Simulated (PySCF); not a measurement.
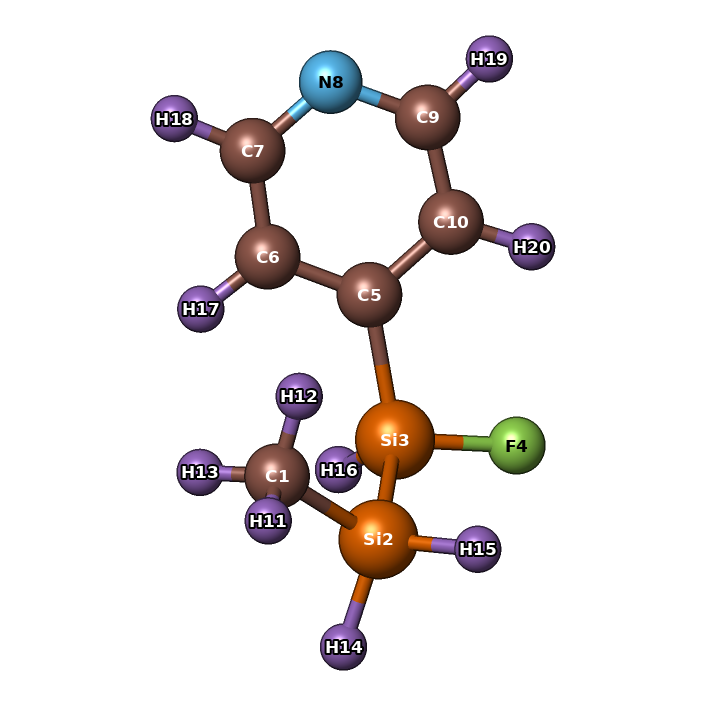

Every bond is drawn as one stick. Computed geometry: GFN2-xTB optimisation. No frequency run is at hand to confirm it as a minimum. Computed with PBE0/pcSseg-1 (PySCF 2.14.0).

List the Mayer bond orders of C1–Si2, Si2–Si3, Si3–F4, Si3–C5, C5–C6, C5–C10, C6–C7, C7–N8, N8–C9, C9–C10 (bonds between heavy atoms, one of each equivalent set).

```
   bond  Mayer order  length (Å)
 C1–Si2         0.95       1.900
Si2–Si3         0.89       2.313
 Si3–F4         0.89       1.623
 Si3–C5         0.84       1.891
  C5–C6         1.38       1.393
 C5–C10         1.41       1.392
  C6–C7         1.41       1.384
  C7–N8         1.48       1.323
  N8–C9         1.48       1.322
 C9–C10         1.39       1.385
```

The geometry is semi-empirical. Around Si such bond lengths and angles can be off by a tenth of an ångström or more and by several degrees, and values that hang on the shape move with them.

Time and hardware: the PBE0/pcSseg-1 NMR shielding run behind this (20 atoms in its input) took 1.9 min of wall time on one thread of Arm Neoverse N1, with a peak memory of 1.1 GiB. The host was shared, so the time is rough.
